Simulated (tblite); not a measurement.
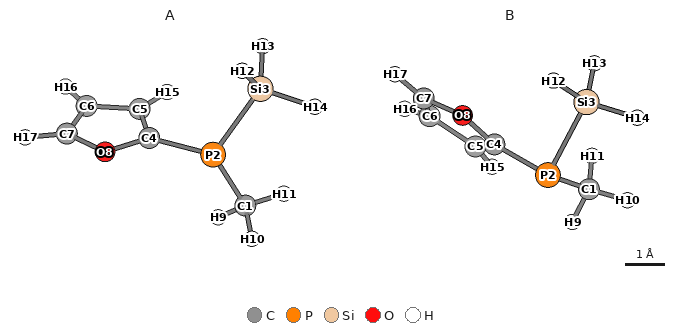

Two geometries of C5H9OPSi, drawn at one scale. One is the start of a relaxation, the other its converged end. Style: ball-and-stick. Shown at a tilt.

Computed with tblite, GFN2-xTB geometry optimisation, gas phase. 

Q: Which geometry has the lower energy?

A: Structure B is the relaxed one. H15 moves most after the best rigid fit: 1.98 Å. By element the largest moves are H 1.98 Å, O 1.06 Å, C 1.01 Å, Si 0.61 Å, P 0.57 Å. Some distances before and after: P2–Si3 2.163 → 2.248 Å, C5–C6 1.373 → 1.415 Å, C6–C7 1.398 → 1.359 Å, C7–O8 1.308 → 1.345 Å. Among the angles between lasting bonds that change: Si3–P2–C4 114.8° → 97.3°, C1–P2–Si3 116.4° → 100.1°, C1–P2–C4 112.8° → 98.5°. The energy falls by 25.9 kcal/mol in 201 geometry steps. Cost: 1.3 s on 1 thread of Arm Neoverse V2 (shared host).
